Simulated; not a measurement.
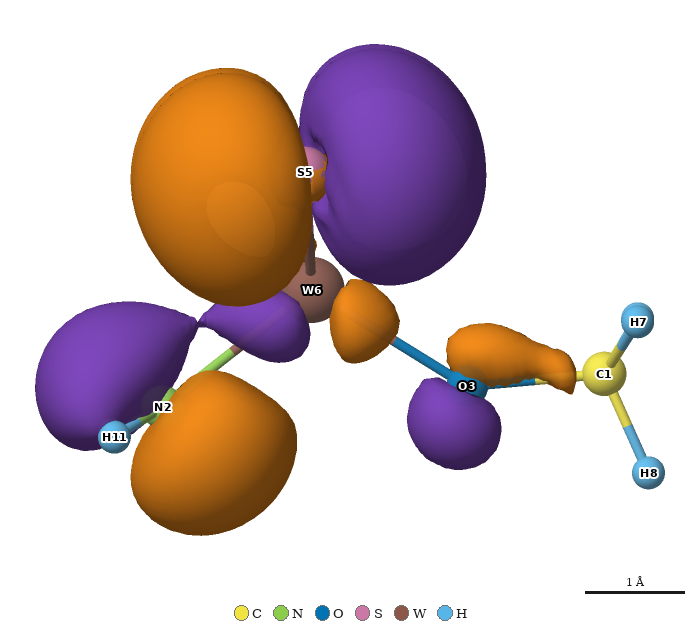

CH5NOS2W (SMILES C[O][W]([NH2])(=[S])=[S]). The HOMO−1 at ±0.08 Å⁻³ᐟ² (orange and purple are the two phases), seen across its widest extent.

Geometry: PBE0-D4/def2-SVP; core potentials replace the inner electrons of W.

These are results of isolated molecule in a Gaussian basis; Kohn-Sham density functional theory, functional PBE0, not measurements.

Input file:

```
crystal:
  periodic: [false, false, false]
  atoms:
    - {symbol: C, position_ang: [-0.966565, -0.609230, 1.976217]}
    - {symbol: "N", position_ang: [0.765688, -0.252447, -2.161323]}
    - {symbol: O, position_ang: [-0.431287, -0.517812, 0.689096]}
    - {symbol: S, position_ang: [2.287112, 1.248562, 0.366543]}
    - {symbol: S, position_ang: [-0.827300, 2.331284, -0.840238]}
    - {symbol: W, position_ang: [0.425474, 0.636320, -0.486244]}
    - {symbol: H, position_ang: [-1.777451, 0.126226, 2.110129]}
    - {symbol: H, position_ang: [-1.373107, -1.621562, 2.123519]}
    - {symbol: H, position_ang: [-0.186312, -0.422210, 2.732986]}
    - {symbol: H, position_ang: [1.641824, -0.714200, -2.390549]}
    - {symbol: H, position_ang: [0.150256, -0.195760, -2.968464]}
basis:
  gaussian:
    orbitals: def2-SVPD
output:
  forces: true
  orbitals: {seedname: orbitals}
hamiltonian:
  xc: {name: PBE0}
total_charge: 0
```

Launched as:

```sh
dft run input.yaml --threads 2 --pin off --max-ram 6090MiB --events-out events.jsonl --progress --plain --runs-dir runs
```

Q: Where does this orbital lie, and at what energy?

A: It lies mainly on S4 (about 30 %), S5 (about 30 %), N2 (about 15 %) and W6 (about 15 %). Its energy is −7.79 eV.

The run behind this (11 atoms in its input) took 12 s of wall time on 2 threads of AMD EPYC 7R43 (Zen 3). The host was shared with other jobs. The program was a development build.
